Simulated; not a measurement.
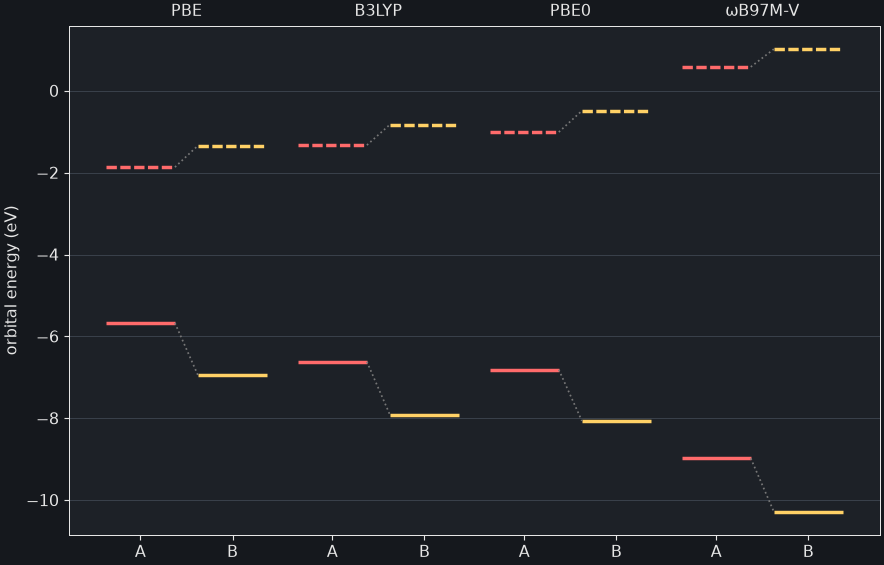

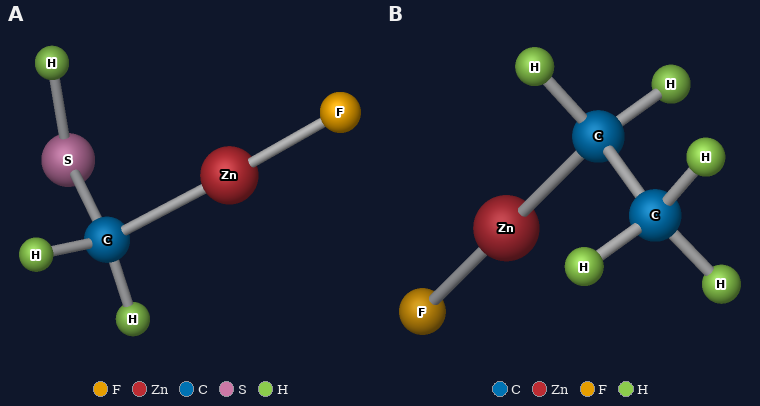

One change: A, CH₃FSZn (SMILES [F][Zn][CH2]S), becomes B, C₂H₅FZn (SMILES C[CH2][Zn][F]). SH on C is replaced by CH₃. HOMO (solid) and LUMO (dashed) computed in def2-TZVPP at PBE0-D4/def2-TZVP geometries, both minima by their frequencies, gas phase. Empty levels above zero depend strongly on the basis.

### What does the change do to HOMO and LUMO?

PBE: the HOMO falls by 1.28 eV, the LUMO rises by 0.53 eV, and the separation goes from 3.81 to 5.61 eV. B3LYP: the HOMO falls by 1.30 eV, the LUMO rises by 0.50 eV, and the separation goes from 5.29 to 7.09 eV. PBE0: the HOMO falls by 1.25 eV, the LUMO rises by 0.52 eV, and the separation goes from 5.81 to 7.57 eV. ωB97M-V: the HOMO falls by 1.30 eV, the LUMO rises by 0.43 eV, and the separation goes from 9.56 to 11.30 eV.

### Do the functionals agree on the effect?

They agree on the direction for both levels; the HOMO shift lies between −1.30 and −1.25 eV and the LUMO shift between 0.43 and 0.53 eV, while the separations themselves differ by up to 5.8 eV between functionals.

Note: one conformer of each flexible molecule.
